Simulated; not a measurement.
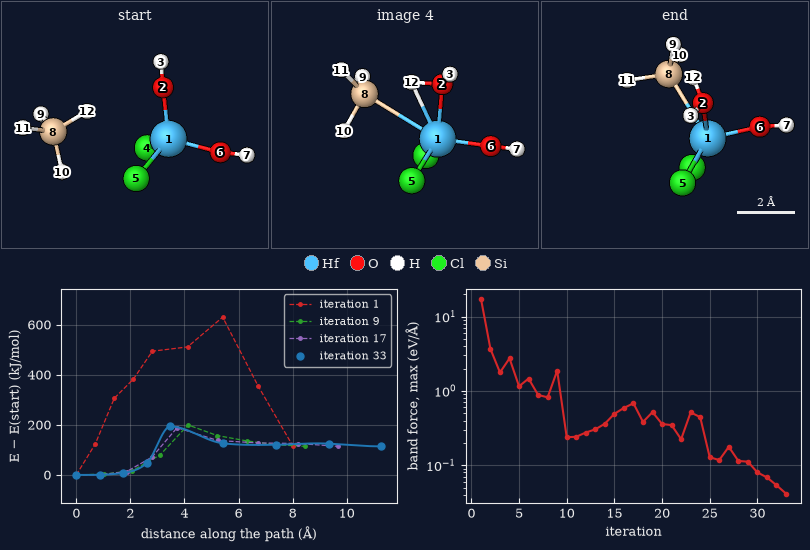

NEB run on HfSiH$_{6}$O$_{2}$Cl$_{2}$, made up at the start of HfH2O2Cl2 and SiH4. Images are numbered from 0 (start) to 8 (end). The plot follows the band through its iterations. Style: ball-and-stick. Shown at a tilt.

All numbers below come from RKS B3LYP-D4/def2-SVP. Settings: 7 movable images; climbing image; force threshold 0.05 eV/Å; iteration limit 60; starting path through a guess of the saddle point.

**Did the band converge, and can the barrier be trusted?**

The run is converged, with reservations. The band converged in 33 iterations. The largest component of the band force went from 17 to 0.042 eV/Å. The climbing image converged on the top of the path. Its vibrational analysis gives one imaginary mode (997i cm⁻¹), as a transition state must have. The first iteration put the highest image at 630.2 kJ/mol. The energy climbs by 193.5 kJ/mol to image 4 and then falls by 79.4 kJ/mol, so the end point sits at +114.2 kJ/mol.

Limits of the set-up: the start holds two separate molecules, 2.9 Å apart at their closest, whose relative position is a soft coordinate.

Wall time of the runs: B3LYP-D4/def2-SVP vibrational analysis, 3.1 min; B3LYP-D4/def2-SVP path search (12 atoms), 16 min. They ran on 4 threads of Arm Neoverse V1. Each time covers all that its run computed. The hosts were shared, so the times are rough. The program was a development build.
